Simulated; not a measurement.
# ZrTiS2: one candidate of a structure search, part 2 of 2

Where does this trial cell of ZrTiS2 go when cell and atoms are let free?

DFT PBE, scalar-relativistic, plane waves, PAW. The steps go on from the part before.

## 4. Relaxation on the finer mesh

The end of the coarse run is made exact in the group found at a tolerance of 0.06 Å and reduced to its primitive cell. The moments had died out, so spin is switched off.

Contents of input.yaml:

```yaml
crystal:
  lattice:
    - [4.6625969644, 0.0, 0.0]
    - [0.0, 4.6625969644, 0.0]
    - [0.0, 0.0, 3.191174881]
  atoms:
    - { symbol: Zr, position: [0.5, 0.5, 0.5] }
    - { symbol: Ti, position: [0.0, 0.0, 0.0] }
    - { symbol: S, position: [0.0, 0.5, 0.0] }
    - { symbol: S, position: [0.5, 0.0, 0.0] }
basis:
  ecutwfc: 420
kpoints:
  mp_grid: { grid: [10, 10, 14] }
hamiltonian:
  xc: pbe
scf:
  occupations: { method: gaussian, width: 0.1 }
output:
  forces: true
  stress: true
  eigenvalues: true
  write_density: true
  write_potential: true
  elf: true
  volumetric_format: npy
relax:
  adjacent_minimum: "off"
  f_tol: 0.01
  max_steps: 80
  cell: { stress_tol: 0.05 }
```

Started as:

```
> dft run input.yaml --threads 1 --pin off --max-ram 2560MiB --backend cpu --events-out ev --progress --plain --runs-dir out
```

The program printed:

```text
Warning: RAYON_NUM_THREADS=1 ignored (pool sized by the plan → 1); use --threads N
Engine: dft, aarch64-unknown-linux-gnu
Pseudopotentials: kind: paw
Pseudopotential: Zr, paw, valence charge 12, recommended cutoff 420 eV (normal), Zr.paw
Pseudopotential: Ti, paw, valence charge 12, recommended cutoff 420 eV (normal), Ti.paw
Pseudopotential: S, paw, valence charge 6, recommended cutoff 420 eV (normal), S.paw
Functional definition: PBE
  parameter kappa = 0.804
  parameter beta = 0.06672455060314922
  exchange = pbe_x(kappa = kappa, mu = beta*pi^2/3)
  correlation = pbe_c(beta = beta)
Crystal: 4 atoms, lattice volume = 69.376 Å³
Basis set: ecut = 420 eV, 1387 PW (Γ), exchange–correlation on 64×64×48 points (8 copies of the dense FFT grid, shifted against one another)
Bands: 22, of which v1, the nominal top of the filled ones, is band 18 counted from 1 (17 counted from 0)
Symmetry: 16 space group operations
Space group: P4/mmm (ITA 123), of the structure as read, at distance tolerance 4.1e-5 Å
k-points: 168 of 1400
Non-local potential: Zr, projectors of the file, l = 0: 3, l = 1: 2, l = 2: 2, l = 3: 2
Non-local potential: Ti, projectors of the file, l = 0: 3, l = 1: 2, l = 2: 3, l = 3: 1
Non-local potential: S, projectors of the file, l = 0: 2, l = 1: 2, l = 2: 2
PAW form: soft (Blöchl's): semilocal exchange-correlation on the pseudo side does not see the compensation charge
PAW one-centre angular grid: Zr, 590 points (default); XC on 64 Gauss nodes
PAW one-centre angular grid: Ti, 590 points (default); XC on 64 Gauss nodes
PAW one-centre angular grid: S, 110 points (default); XC on 64 Gauss nodes
Initial density: superposition of atomic densities (neutral atoms: chi_scale 0, normalization atom), corrected by the library's trained network
Initial wavefunctions: pseudopotential atomic-orbital guess
Functional: x = pbe(κ = 0.804, μ = 0.2195149727645171), c = pbe(β = 0.06672455060314922)
SCF iter   1: F=—  HF=-8492.012916 eV  |F-HF|=—  |Δ(HF+E_count)|=         —  Δρ=8.13e-3  dr2=7.32e-2  ethr=1.77e-3  ⟨swp⟩=5.1  Hψ=16462  notcnv=0
preconditioner: auto → Kerker (q_TF=auto, 2.446 Å⁻¹)  [metal: Δε(μ)=0.010 eV  Ē_g=7.078 eV  σ=0.100 eV  W_gap=0.06  n_scr=18 (ndim 8)  ℏωp=19.9 eV  f_vac=0.000  D(μ)=2.46/eV (n_scr^D=18)]
SCF iter   2: F=—  HF=-8492.004941 eV  |F-HF|=—  |Δ(HF+E_count)|=   7.97e-3  Δρ=3.67e-3  dr2=1.45e-2  ethr=2.03e-4  ⟨swp⟩=1.0  Hψ=5049  notcnv=0
SCF iter   3: F=—  HF=-8492.003450 eV  |F-HF|=—  |Δ(HF+E_count)|=   1.49e-3  Δρ=7.48e-4  dr2=7.62e-4  ethr=4.02e-5  ⟨swp⟩=1.7  Hψ=3890  notcnv=0
SCF iter   4: F=—  HF=-8492.003315 eV  |F-HF|=—  |Δ(HF+E_count)|=   1.35e-4  Δρ=1.99e-4  dr2=4.82e-5  ethr=2.12e-6  ⟨swp⟩=2.4  Hψ=4841  notcnv=0
SCF iter   5: F=—  HF=-8492.003365 eV  |F-HF|=—  |Δ(HF+E_count)|=   4.96e-5  Δρ=6.08e-5  dr2=2.87e-6  ethr=1.34e-7  ⟨swp⟩=2.0  Hψ=6066  notcnv=0
SCF iter   6: F=—  HF=-8492.003365 eV  |F-HF|=—  |Δ(HF+E_count)|=   7.20e-8  Δρ=1.08e-5  dr2=1.06e-7  ethr=7.98e-9  ⟨swp⟩=2.6  Hψ=6520  notcnv=0
SCF iter   7: F=-8492.003365 eV  HF=-8492.003365 eV  |F-HF|=4.04e-9  |Δ(HF+E_count)|=   1.70e-8  Δρ=3.05e-6  dr2=8.67e-9  ethr=2.78e-10  ⟨swp⟩=7.3  Hψ=20992  notcnv=0
the search or the solves at the SCF's close seem to have found levels that the self-consistency loop had missed (the run counts 2). By its estimate they hold under 1e-12 electrons; where the run keeps them, the occupations were computed again with them
SCF 1 converged in 7 iterations: F = -8492.003365 eV  dr2 = 8.67e-9
relax step   1: F+E_penalty+E_count = -8492.00336459 eV  Δ(F+E_penalty+E_count) = +0.000e0 eV  max|allowed force component| = 5.877e-29 eV/Å  Δτ_max = 0.0000 Å  P = -0.153 GPa  Ω = 69.376 Å³  (7 SCF iters, dr2 threshold 1.00e-7 eV, accepted)
Crystal: 4 atoms, lattice volume = 69.958 Å³
Basis set: ecut = 420 eV, 1395 PW (Γ), exchange–correlation on 64×64×48 points (8 copies of the dense FFT grid, shifted against one another)
Initial density: handed on by an earlier stage of this run
Initial wavefunctions: those handed on with the density
iter 1 solved again at ethr=1.06e-5 eV; its pass at ethr=3.10e-3 eV (dr2=3.83e-3 eV) is discarded
SCF iter   1: F=—  HF=-8492.000995 eV  |F-HF|=—  |Δ(HF+E_count)|=         —  Δρ=1.68e-3  dr2=3.84e-3  ethr=1.06e-5  ⟨swp⟩=1.2  Hψ=21680  notcnv=0
preconditioner: auto → Kerker (q_TF=auto, 2.442 Å⁻¹)  [metal: Δε(μ)=0.007 eV  Ē_g=7.036 eV  σ=0.100 eV  W_gap=0.04  n_scr=18 (ndim 8)  ℏωp=19.9 eV  f_vac=0.000  D(μ)=2.48/eV (n_scr^D=18)]
SCF iter   2: F=—  HF=-8492.000589 eV  |F-HF|=—  |Δ(HF+E_count)|=   4.06e-4  Δρ=8.87e-4  dr2=1.03e-3  ethr=1.06e-5  ⟨swp⟩=1.3  Hψ=3775  notcnv=0
SCF iter   3: F=—  HF=-8492.000381 eV  |F-HF|=—  |Δ(HF+E_count)|=   2.08e-4  Δρ=2.23e-4  dr2=5.99e-5  ethr=2.87e-6  ⟨swp⟩=2.1  Hψ=4491  notcnv=0
SCF iter   4: F=—  HF=-8492.000437 eV  |F-HF|=—  |Δ(HF+E_count)|=   5.64e-5  Δρ=6.09e-5  dr2=3.15e-6  ethr=1.66e-7  ⟨swp⟩=2.7  Hψ=5786  notcnv=0
iter 5 did not close the SCF: its close was put off for the readings that it lacked (scf_convergence_deferred on its scf_iter line)
SCF iter   5: F=-8492.000437 eV  HF=-8492.000437 eV  |F-HF|=9.65e-9  |Δ(HF+E_count)|=   2.05e-7  Δρ=1.53e-5  dr2=1.53e-7  ethr=8.75e-9  ⟨swp⟩=2.5  Hψ=5668  notcnv=0
SCF iter   6: F=-8492.000437 eV  HF=-8492.000437 eV  |F-HF|=1.40e-10  |Δ(HF+E_count)|=   2.15e-8  Δρ=3.07e-6  dr2=5.21e-9  ethr=4.25e-10  ⟨swp⟩=6.0  Hψ=23310  notcnv=0
the search or the solves at the SCF's close seem to have found levels that the self-consistency loop had missed (the run counts 4). By its estimate they hold under 1e-12 electrons; where the run keeps them, the occupations were computed again with them
SCF 2 converged in 6 iterations: F = -8492.000437 eV  dr2 = 5.21e-9
relax step   2: F+E_penalty+E_count = -8492.00043713 eV  Δ(F+E_penalty+E_count) = +2.927e-3 eV  max|allowed force component| = 3.944e-30 eV/Å  Δτ_max = 0.0000 Å  P = -0.671 GPa  Ω = 69.958 Å³  energy of the carried Pulay correction = -5.615e-5 eV  (6 SCF iters, dr2 threshold 4.00e-7 eV, rejected (line search))
Crystal: 4 atoms, lattice volume = 69.522 Å³
iter 1 solved again at ethr=3.66e-6 eV; its pass at ethr=3.10e-3 eV (dr2=1.32e-3 eV) is discarded
SCF iter   1: F=—  HF=-8492.004580 eV  |F-HF|=—  |Δ(HF+E_count)|=         —  Δρ=1.05e-3  dr2=1.46e-3  ethr=3.66e-6  ⟨swp⟩=2.0  Hψ=22167  notcnv=0
preconditioner: auto → Kerker (q_TF=auto, 2.445 Å⁻¹)  [metal: Δε(μ)=0.010 eV  Ē_g=7.037 eV  σ=0.100 eV  W_gap=0.05  n_scr=18 (ndim 8)  ℏωp=19.9 eV  f_vac=0.000  D(μ)=2.45/eV (n_scr^D=18)]
SCF iter   2: F=—  HF=-8492.004424 eV  |F-HF|=—  |Δ(HF+E_count)|=   1.56e-4  Δρ=5.69e-4  dr2=4.10e-4  ethr=3.66e-6  ⟨swp⟩=1.4  Hψ=3783  notcnv=0
SCF iter   3: F=—  HF=-8492.004337 eV  |F-HF|=—  |Δ(HF+E_count)|=   8.77e-5  Δρ=1.45e-4  dr2=2.60e-5  ethr=1.14e-6  ⟨swp⟩=2.2  Hψ=4555  notcnv=0
SCF iter   4: F=—  HF=-8492.004394 eV  |F-HF|=—  |Δ(HF+E_count)|=   5.74e-5  Δρ=4.15e-5  dr2=1.49e-6  ethr=7.22e-8  ⟨swp⟩=2.4  Hψ=5532  notcnv=0
SCF iter   5: F=—  HF=-8492.004393 eV  |F-HF|=—  |Δ(HF+E_count)|=   8.47e-7  Δρ=1.12e-5  dr2=7.69e-8  ethr=4.15e-9  ⟨swp⟩=2.5  Hψ=5913  notcnv=0
SCF iter   6: F=—  HF=-8492.004393 eV  |F-HF|=—  |Δ(HF+E_count)|=   1.27e-8  Δρ=2.18e-6  dr2=3.21e-9  ethr=2.14e-10  ⟨swp⟩=2.2  Hψ=5614  notcnv=0
SCF iter   7: F=—  HF=-8492.004393 eV  |F-HF|=—  |Δ(HF+E_count)|=  1.64e-10  Δρ=5.50e-7  dr2=2.77e-10  ethr=8.92e-12  ⟨swp⟩=2.8  Hψ=6734  notcnv=0
SCF iter   8: F=-8492.004393 eV  HF=-8492.004393 eV  |F-HF|=0.00e0  |Δ(HF+E_count)|=  3.64e-12  Δρ=9.70e-8  dr2=6.51e-12  ethr=1.00e-12  ⟨swp⟩=5.5  Hψ=16888  notcnv=0
the search or the solves at the SCF's close seem to have found levels that the self-consistency loop had missed (the run counts 1). By its estimate they hold under 1e-12 electrons; where the run keeps them, the occupations were computed again with them
SCF 3 converged in 8 iterations: F = -8492.004393 eV  dr2 = 6.51e-12
relax step   3: F+E_penalty+E_count = -8492.00439311 eV  Δ(F+E_penalty+E_count) = -1.029e-3 eV  max|allowed force component| = 9.664e-30 eV/Å  Δτ_max = 0.0000 Å  P = -0.244 GPa  Ω = 69.522 Å³  energy of the carried Pulay correction = -1.370e-5 eV  (8 SCF iters, accepted)
Crystal: 4 atoms, lattice volume = 69.385 Å³
iter 1 solved again at ethr=1.04e-7 eV; its pass at ethr=3.10e-3 eV (dr2=3.73e-5 eV) is discarded
SCF iter   1: F=—  HF=-8492.004458 eV  |F-HF|=—  |Δ(HF+E_count)|=         —  Δρ=1.48e-4  dr2=3.28e-5  ethr=1.04e-7  ⟨swp⟩=2.1  Hψ=21636  notcnv=0
preconditioner: auto → Kerker (q_TF=auto, 2.446 Å⁻¹)  [metal: Δε(μ)=0.013 eV  Ē_g=7.048 eV  σ=0.100 eV  W_gap=0.07  n_scr=18 (ndim 8)  ℏωp=19.9 eV  f_vac=0.000  D(μ)=2.43/eV (n_scr^D=18)]
SCF iter   2: F=—  HF=-8492.004520 eV  |F-HF|=—  |Δ(HF+E_count)|=   6.15e-5  Δρ=6.24e-5  dr2=5.79e-6  ethr=9.12e-8  ⟨swp⟩=1.7  Hψ=3880  notcnv=0
SCF iter   3: F=—  HF=-8492.004519 eV  |F-HF|=—  |Δ(HF+E_count)|=   1.17e-6  Δρ=1.66e-5  dr2=2.95e-7  ethr=1.61e-8  ⟨swp⟩=1.8  Hψ=3968  notcnv=0
iter 4 did not close the SCF: its close was put off for the readings that it lacked (scf_convergence_deferred on its scf_iter line)
SCF iter   4: F=-8492.004519 eV  HF=-8492.004519 eV  |F-HF|=1.04e-8  |Δ(HF+E_count)|=   6.15e-8  Δρ=5.38e-6  dr2=2.22e-8  ethr=8.19e-10  ⟨swp⟩=2.0  Hψ=5352  notcnv=0
iter 5 did not close the SCF: its close was put off for the readings that it lacked (scf_convergence_deferred on its scf_iter line)
SCF iter   5: F=-8492.004519 eV  HF=-8492.004519 eV  |F-HF|=3.77e-10  |Δ(HF+E_count)|=  2.66e-10  Δρ=1.08e-6  dr2=1.05e-9  ethr=6.16e-11  ⟨swp⟩=2.5  Hψ=5861  notcnv=0
SCF iter   6: F=-8492.004519 eV  HF=-8492.004519 eV  |F-HF|=9.09e-12  |Δ(HF+E_count)|=  7.28e-12  Δρ=2.41e-7  dr2=4.47e-11  ethr=2.92e-12  ⟨swp⟩=4.4  Hψ=18389  notcnv=0
SCF 4 converged in 6 iterations: F = -8492.004519 eV  dr2 = 4.47e-11
relax step   4: F+E_penalty+E_count = -8492.00451858 eV  Δ(F+E_penalty+E_count) = -1.255e-4 eV  max|allowed force component| = 7.691e-29 eV/Å  Δτ_max = 0.0000 Å  P = -0.000 GPa  Ω = 69.385 Å³  energy of the carried Pulay correction = +6.458e-7 eV  (6 SCF iters, dr2 threshold 2.22e-7 eV, accepted)
Initial wavefunctions: pseudopotential atomic-orbital guess (no wavefunctions were taken with the density)
iter 1 solved again at ethr=1.07e-8 eV; its pass at ethr=3.10e-3 eV (dr2=3.86e-6 eV) is discarded
SCF iter   1: F=—  HF=-8492.004451 eV  |F-HF|=—  |Δ(HF+E_count)|=         —  Δρ=6.15e-6  dr2=9.99e-9  ethr=1.07e-8  ⟨swp⟩=3.2  Hψ=28265  notcnv=0
preconditioner: auto → Kerker (q_TF=auto, 2.446 Å⁻¹)  [metal: Δε(μ)=0.013 eV  Ē_g=7.049 eV  σ=0.100 eV  W_gap=0.07  n_scr=18 (ndim 8)  ℏωp=19.9 eV  f_vac=0.000  D(μ)=2.44/eV (n_scr^D=18)]
SCF iter   2: F=—  HF=-8492.004517 eV  |F-HF|=—  |Δ(HF+E_count)|=   6.57e-5  Δρ=3.16e-6  dr2=2.91e-9  ethr=2.77e-11  ⟨swp⟩=3.1  Hψ=8730  notcnv=0
SCF iter   3: F=—  HF=-8492.004517 eV  |F-HF|=—  |Δ(HF+E_count)|=  6.66e-10  Δρ=2.15e-6  dr2=1.03e-9  ethr=8.08e-12  ⟨swp⟩=1.3  Hψ=3756  notcnv=0
iter 4 did not close the SCF: its close was put off for the readings that it lacked (scf_convergence_deferred on its scf_iter line)
SCF iter   4: F=-8492.004517 eV  HF=-8492.004517 eV  |F-HF|=7.28e-12  |Δ(HF+E_count)|=  8.84e-10  Δρ=2.55e-7  dr2=1.46e-11  ethr=2.86e-12  ⟨swp⟩=2.3  Hψ=5579  notcnv=0
iter 5 did not close the SCF: its close was put off for the readings that it lacked (scf_convergence_deferred on its scf_iter line)
SCF iter   5: F=-8492.004517 eV  HF=-8492.004517 eV  |F-HF|=1.82e-12  |Δ(HF+E_count)|=  1.09e-11  Δρ=4.64e-8  dr2=8.35e-13  ethr=1.00e-12  ⟨swp⟩=1.0  Hψ=3696  notcnv=0
iter 6 did not close the SCF: its close was put off for the readings that it lacked (scf_convergence_deferred on its scf_iter line)
SCF iter   6: F=-8492.004517 eV  HF=-8492.004517 eV  |F-HF|=3.64e-12  |Δ(HF+E_count)|=  5.46e-12  Δρ=1.60e-8  dr2=1.00e-13  ethr=1.00e-12  ⟨swp⟩=1.0  Hψ=3696  notcnv=0
iter 7 did not close the SCF: its close was put off for the readings that it lacked (scf_convergence_deferred on its scf_iter line)
SCF iter   7: F=-8492.004517 eV  HF=-8492.004517 eV  |F-HF|=1.82e-12  |Δ(HF+E_count)|=  1.82e-12  Δρ=6.65e-9  dr2=3.58e-14  ethr=1.00e-12  ⟨swp⟩=1.0  Hψ=3696  notcnv=0
SCF iter   8: F=-8492.004517 eV  HF=-8492.004517 eV  |F-HF|=0.00e0  |Δ(HF+E_count)|=  3.64e-12  Δρ=4.46e-9  dr2=8.10e-15  ethr=1.00e-12  ⟨swp⟩=2.1  Hψ=10931  notcnv=0
SCF 5 converged in 8 iterations: F = -8492.004517 eV  dr2 = 8.10e-15
relax step   5: F+E_penalty+E_count = -8492.00451674 eV  Δ(F+E_penalty+E_count) = +1.840e-6 eV  max|allowed force component| = 1.183e-29 eV/Å  Δτ_max = 0.0000 Å  P = -0.000 GPa  Ω = 69.385 Å³  stress off target by 7.90e-4 GPa  SCF on the basis re-selected at this cell (its energy is not comparable with the rows above)  (8 SCF iters)
basis re-selected at this cell: Δ(F+E_penalty+E_count) = +1.840e-6 eV, ΔP = +0.000 GPa vs the last step (what re-selecting the basis moved, of the pressure what is left beyond the Pulay correction that the steps carried, after the strain that the cell walked since its last selection, with what the two solves' SCF thresholds leave and, on support functions, any second-order correction that the steps lacked; it is no measure of the basis error at this ecutwfc). This SCF's stress stands 7.90e-4 GPa from its target on what of the cell is left free (relax.cell.stress_tol is 5.00e-2 GPa) and its largest allowed force component is 1.18e-29 eV/Å (relax.f_tol is 1.00e-2 eV/Å): within both
SCF converged after 8 iterations
Free energy (F): -8492.004517 eV
Harris-Foulkes:  -8492.004517 eV  (|F-HF|=0.00e0)
Internal energy: -8491.992338 eV  (E = F + TS)
E sigma→0 (E₀):  -8491.998427 eV
Entropy (-TS):   -0.012179 eV (-3.045 meV/atom)
Fermi energy:    13.175966 eV
--- Per-component energies (eV) ---
  E_band       = -228.978945
  E_kinetic    = 825.376613
  E_local      = -1724.199021  (includes V_loc(G=0)·N_el)
  E_nonlocal   = 144.945850
  E_hartree    = 639.287006
  E_xc         = -456.325242
  E_vxc        = -491.966029  (∫ρ·V_xc dr)
  E_paw        = -5202.756768  (= ΣΔE_a)
  E_vpaw       = -261.710512  (= ΣTr[D̂ρ^β])
  E_aug_tail   = 0.000141  (compensation charges beyond the density's cutoff)
  E_ewald      = -2718.320916
  E_smearing   = -0.012179  (= −TS)
  E_closure    = 0.000000  (closes the sum)
  Σ components = -8492.004517   (vs F -8492.004517, Δ=0.00e0)
--- Forces (eV/Å), atoms counted from 1 ---
  atom   1  Zr     0.00000000    -0.00000000     0.00000000
  atom   2  Ti    -0.00000000    -0.00000000     0.00000000
  atom   3  S      0.00000000    -0.00000000     0.00000000
  atom   4  S     -0.00000000     0.00000000     0.00000000
  max |Σ_I F_I| component: 1.89e-29 eV/Å
--- Stress (GPa, compression-positive) ---
        0.000248      -0.000000      -0.000000
       -0.000000       0.000248       0.000000
       -0.000000       0.000000      -0.000790
  P = ⅓ Tr σ = -0.0001 GPa (-0.001 kbar)
--- Band table (eV; the first three rows and the last of 168) ---
  k-point 0: bands = ["-43.9985", "-36.8783", "-20.4656", "-20.4656", "-19.9861", "-14.9365", "-14.9365", "-14.5862", "-2.2963", "-0.9530", "7.4022", "7.4022", "10.3431", "10.3431", "10.4640", "10.9985", "11.0308", "11.8783", "12.1152", "13.2151", "13.7213", "13.7213"]
  k-point 1: bands = ["-43.9980", "-36.8760", "-20.4649", "-20.4649", "-19.9928", "-14.9331", "-14.9331", "-14.6141", "-2.2478", "-0.9156", "7.3837", "7.3837", "10.0765", "10.3203", "10.3203", "11.0785", "11.1192", "11.3909", "12.3962", "13.4939", "13.6843", "13.6843"]
  k-point 2: bands = ["-43.9963", "-36.8694", "-20.4628", "-20.4628", "-20.0117", "-14.9236", "-14.9236", "-14.6914", "-2.1082", "-0.8072", "7.3268", "7.3268", "9.2267", "10.2744", "10.2744", "10.4804", "11.2194", "11.5839", "12.9159", "13.5407", "13.5407", "13.8542"]
  k-point 167: bands = ["-43.9863", "-36.8304", "-20.4616", "-20.4616", "-20.1201", "-15.1105", "-14.8813", "-14.8813", "-0.4348", "-0.4348", "6.8195", "6.9847", "7.2048", "7.2048", "8.4650", "11.1384", "11.5281", "13.3056", "13.4028", "13.4028", "13.4232", "14.5987"]
--- Relaxed structure (4 steps of the walk, 3 accepted, 1 SCFs on fresh bases) ---
  F+E_penalty+E_count = -8492.00451674 eV   max|allowed force component| = 1.183e-29 eV/Å   (the final SCF, on the basis selected at the relaxed cell)
  cell:  # Å, volume = 69.3847 Å³
    - [4.654167427567955, -2.731762396664955e-35, 6.82917665035346e-35]
    - [8.195287189994865e-35, 4.654167427567955, -3.814863503155162e-36]
    - [-9.349932403554521e-36, -2.6109690969781255e-36, 3.2031666536144803]
  atoms:
    - { symbol: Zr, position: [0.49999999999999994, 0.49999999999999994, 0.49999999999999994] }
    - { symbol: Ti, position: [5.4859464090919015e-36, 9.035676438504309e-36, 4.670777667865017e-36] }
    - { symbol: S, position: [4.1951354893055695e-36, 0.49999999999999994, 1.0977064235203275e-35] }
    - { symbol: S, position: [0.49999999999999994, 3.872432759358989e-36, -2.932128567524095e-36] }
```

It took 92 s on 1 thread of Arm Neoverse V1, shared host; peak memory 0.52 GiB.

The steps of the relaxation:

| step | energy from step 1 (eV/cell) | largest force component (eV/Å) | pressure (GPa) | volume (Å³) |
| --- | --- | --- | --- | --- |
| 1 | 0.0000 | 0.0000 | -0.15 | 69.38 |
| 2 | 0.0029 | 0.0000 | -0.67 | 69.96 |
| 3 | -0.0010 | 0.0000 | -0.24 | 69.52 |
| 4 | -0.0012 | 0.0000 | 0.00 | 69.38 |
| 5 | -0.0012 | 0.0000 | 0.00 | 69.38 |

Step 1 is the start. Step 5 repeats the geometry before it on a plane-wave basis chosen anew for that cell, so its energy need not be comparable with the rows above. Step 2 was tried and not accepted.

|  | before | after | change |
| --- | --- | --- | --- |
| a (Å) | 4.663 | 4.654 | -0.2 % |
| b (Å) | 4.663 | 4.654 | -0.2 % |
| c (Å) | 3.191 | 3.203 | +0.4 % |
| volume (Å³/atom) | 17.34 | 17.35 | 0.0 % |
| shortest distance (Å) | 2.331 | 2.327 | -0.2 % |
| space group (0.01 Å) | P4/mmm | P4/mmm | same |

The run keeps the 16 symmetry operations of the start, so it could not have lowered the symmetry.

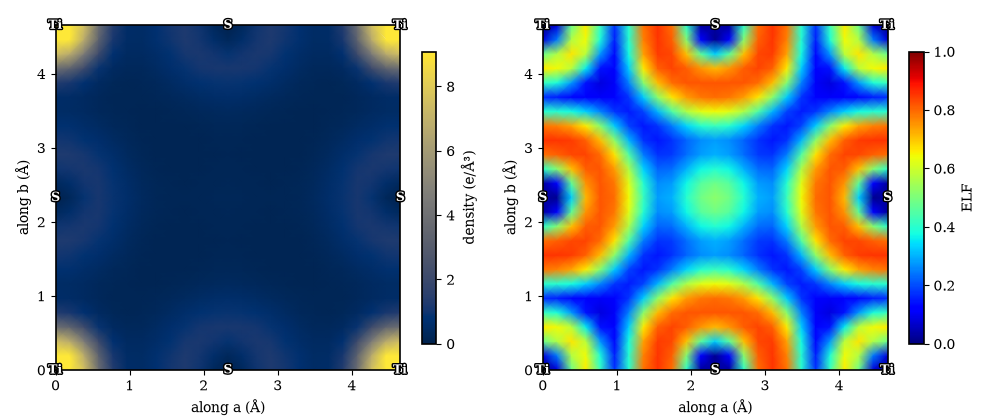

Density (left) and ELF (right) in a lattice plane of the grid's cell (edges 4.65 and 4.65 Å, at 0.000 of the third edge), which holds Ti and S. Only atoms in the plane are labelled; the density scale stops at 9.09 e/Å³. Both are smooth fields of the valence electrons: close to the nuclei they are not physical.

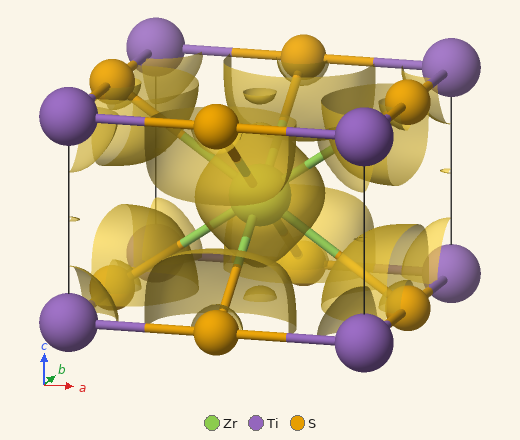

Surface of ELF = 0.46, drawn in one cell.

Outside the cores ELF peaks at 0.86 in the shell around S, 0.8 Å from S; 0.52 on the Zr–Zr line, 1.6 Å from Zr.

## 5. Changed: xc revpbe, occupations.width 0.15, eigensolver.kind davidson

Contents of input.yaml:

```yaml
crystal:
  lattice:
    - [4.6541674276, 0.0, 0.0]
    - [0.0, 4.6541674276, 0.0]
    - [0.0, 0.0, 3.2031666536]
  atoms:
    - { symbol: Zr, position: [0.5, 0.5, 0.5] }
    - { symbol: Ti, position: [0.0, 0.0, 0.0] }
    - { symbol: S, position: [0.0, 0.5, 0.0] }
    - { symbol: S, position: [0.5, 0.0, 0.0] }
basis:
  ecutwfc: 420
kpoints:
  mp_grid: { grid: [10, 10, 14] }
hamiltonian:
  xc: revpbe
scf:
  occupations: { method: gaussian, width: 0.15 }
  eigensolver: { kind: davidson }
output:
  forces: true
  eigenvalues: true
  stress: true
```

Started as:

```
> dft run input.yaml --threads 1 --pin off --max-ram 2560MiB --backend cpu --events-out ev --progress --plain --runs-dir out
```

The program printed, cut to the lines that bear on the results:

```text
Warning: RAYON_NUM_THREADS=1 ignored (pool sized by the plan → 1); use --threads N
[...]
[... 4 set-up lines as earlier in the session ...]
Functional definition: revPBE
[...]
Crystal: 4 atoms, lattice volume = 69.385 Å³
[...]
  atom   1  Zr     0.00000000     0.00000000     0.00000000
  atom   2  Ti    -0.00000000     0.00000000     0.00000000
  atom   3  S      0.00000000    -0.00000000     0.00000000
  atom   4  S      0.00000000     0.00000000     0.00000000
[...]
--- Stress (GPa, compression-positive) ---
        2.153415       0.000000       0.000000
        0.000000       2.153415       0.000000
        0.000000       0.000000       1.697490
  P = ⅓ Tr σ = 2.0014 GPa (20.014 kbar)
--- Band table (eV; the first three rows and the last of 168) ---
[... band rows left out ...]
[...]
```

It took 25 s on 1 thread of Arm Neoverse V1, shared host; peak memory 0.44 GiB.

| run | ending | energy change | pressure (GPa) | gap (eV) | force (eV/Å) | cycles | time |
| --- | --- | --- | --- | --- | --- | --- | --- |
| step 4 | converged | - | 0.0 | 0.00 | 0.00 | - | 92 s |
| variant | converged | not comparable | 2.0 | 0.00 | 0.00 | 8 | 25 s |

Total energies don't compare across a change of functional; the pressure goes from 0.0 to 2.0 GPa. The smearing changed too.

## 6. What came out

The summary covers parts 1 to 2.

| quantity | value |
| --- | --- |
| symmetry at the end (tolerance 0.05 Å) | space group P4/mmm (No. 123) |
| conventional cell | a = 4.654 Å, b = 4.654 Å, c = 3.203 Å, α = 90.00°, β = 90.00°, γ = 90.00° |
| volume | 17.35 Å³/atom |
| energy over the elements | -1.09 eV/atom |
| gap on the mesh | none (metal) |

The space group P4/mmm (No. 123) is kept, at nearly the size of the first guess. It lies below the elements, which doesn't yet make it stable: competing phases were not computed in this session. No finished test with a distortion of lower symmetry is shown, so the end may be a saddle point. Other magnetic orders were not searched.
